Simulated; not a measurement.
Computed against measured: atomisation enthalpy at 298 K

10 molecules with nitrogen; the atomisation enthalpy at 298 K in kJ/mol, computed less measured. Shapes, held fixed at every level: PBE0-D4/def2-TZVP. Flexible molecules stand in one conformer, not always the lowest. Thermal terms are harmonic and unscaled (PBE0-D4/def2-TZVP); the spin-orbit lowering of the free atoms is taken from their spectra. Programs: an electronic-structure code. Measured values: Active Thermochemical Tables, CRC Handbook of Chemistry and Physics.

Levels: A = HF/def2-TZVPP; B = SPW92/def2-TZVPP; C = CCSD(T)/def2-TZVPP.

```tsv
molecule	from tabulated heats	A	B	C
HCN (hydrogen cyanide)	1278	-478	+197	-50
HNO3 (peroxynitrous acid)	1451	-1048	+569	-89
C2H3N (acetonitrile)	2486	-765	+373	-77
C3H2N2 (malononitrile)	3266	-1142	+576	-113
CH5N (methylamine)	2300	-697	+325	-64
C2H5NS (thioacetamide)	3262	-1031	+551	-111
C5H7N (3-methylpyrrole)	5513	-1594	+899	-172
C4H9NO (isobutyramide)	5834	-1697	+923	-161
C4H11N (SMILES CC(C)(C)N)	5859	-1602	+821	-145
C4H11N (diethylamine)	5810	-1590	+822	-148
```

Problem. Which level does best on this set, which worst, and which err to one side?

Solution. 
```csv
level,kind,mean error,mean absolute error,worst case
HF/def2-TZVPP,Hartree–Fock,-1164.4,1164.4,C4H9NO
SPW92/def2-TZVPP,LDA,+605.6,605.6,C4H9NO
CCSD(T)/def2-TZVPP,coupled cluster or CI,-113.0,113.0,C5H7N
```

On this set CCSD(T)/def2-TZVPP has the smallest mean absolute error and HF/def2-TZVPP the largest. HF/def2-TZVPP is too low in 10 of 10; SPW92/def2-TZVPP is too high in 10 of 10; CCSD(T)/def2-TZVPP is too low in 10 of 10. For HF/def2-TZVPP and SPW92/def2-TZVPP and CCSD(T)/def2-TZVPP the error grows with the size of the molecule. Hartree–Fock lacks correlation and underbinds. Correlated wave functions converge slowly with the basis. T1 is large for HNO3 (0.025), so single-reference values are less sure there. The set is small.

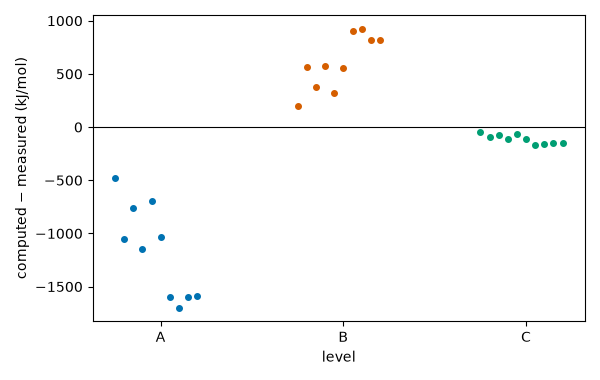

Errors of each level, one point a molecule.

Time and hardware: 30 timed runs behind this (inputs of 3 to 16 atoms) took 0.2 s to 18 min of wall time each (median 7.3 s), on 2 to 4 threads of various AMD EPYC, Arm Neoverse and Intel Xeon processors (where recorded), plus one NVIDIA H100 GPU for 3 of the runs. Some hosts and some GPUs were shared with other jobs. The program was a development build.
